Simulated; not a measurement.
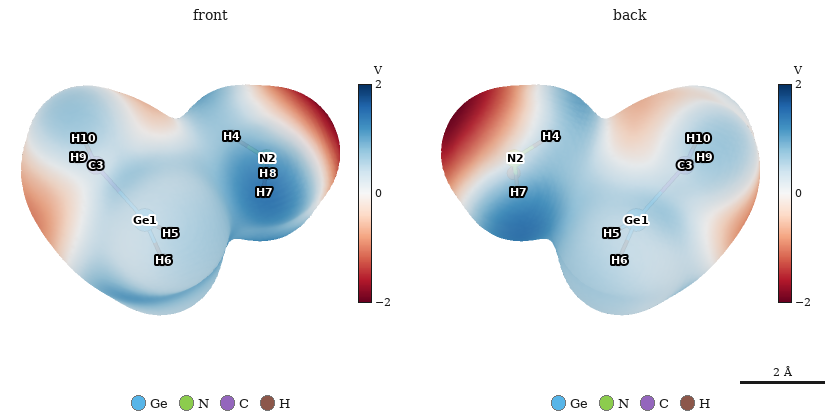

*CH₄Ge···NH₃. The electrostatic potential painted on the density surface at 0.002 e/bohr³, seen from the front and from behind; red is negative and blue positive.*

Computed with RKS PBE0-D4/def2-SVP.

```yaml
atoms:
  - { symbol: Ge, position_ang: [-1.0312, 0.1515, 0.5687] }
  - { symbol: N, position_ang: [2.2375, -0.2495, 0.2051] }
  - { symbol: C, position_ang: [-1.6247, 0.1279, -1.0989] }
  - { symbol: H, position_ang: [1.6429, -0.2526, -0.6214] }
  - { symbol: H, position_ang: [-0.6417, 1.4427, 1.2875] }
  - { symbol: H, position_ang: [-0.9396, -1.1084, 1.4291] }
  - { symbol: H, position_ang: [1.9019, -0.9886, 0.8188] }
  - { symbol: H, position_ang: [2.0832, 0.6366, 0.6813] }
  - { symbol: H, position_ang: [-1.9204, -0.8049, -1.5842] }
  - { symbol: H, position_ang: [-1.7079, 1.0454, -1.6858] }
```

> Describe the electrostatic potential map.

The most negative region (about −1.9 V) lies over N2, the most positive (about +1.5 V) over H7 and H8. N2 is a likely acceptor of a hydrogen bond.

Time and hardware: the PBE0-D4/def2-SVP relaxation behind this (10 atoms in its input) needed 24 s of wall time on 2 threads of Arm Neoverse V1, with a peak memory of 0.2 GiB. The host was shared, so the time is rough. The program was a development build.
